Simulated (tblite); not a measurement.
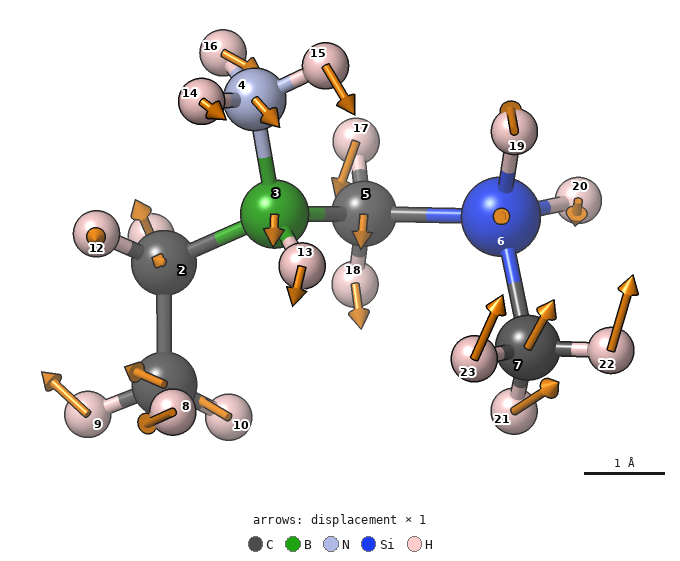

A relaxation of C₄H₁₆BNSi. The starting structure is drawn; orange arrows show the displacements, at their true length. The two geometries are superimposed by the best rigid fit.

Style: ball-and-stick. Shown face on.

Computed with GFN2-xTB geometry optimisation, gas phase in tblite 0.8.0. 

Atoms of which element are displaced furthest, and by how much?

Hydrogen: up to 1.12 Å, against 0.81 Å for carbon.

What did the optimiser do to the structure, and how much energy did it gain?

The largest move after the best rigid fit is that of an H atom, 1.12 Å. Largest moves by element: H 1.12 Å, C 0.81 Å, N 0.54 Å, B 0.44 Å, Si 0.25 Å. Among the contacts that change: B–N 1.549 → 1.654 Å, H–N 1.049 → 1.014 Å, C–Si 1.866 → 1.899 Å, C–H 1.117 → 1.092 Å. Among the angles between lasting bonds that change: B–C–Si 112.1° → 117.9°, C–B–N 109.0° → 104.2°, C–B–H 108.7° → 113.3°. Among other motions, groups turn about B–C by about 30°. Over 216 geometry steps the energy falls by 37.8 kJ/mol. Cost: 1.8 s on 1 thread of Arm Neoverse V1, on a shared host.
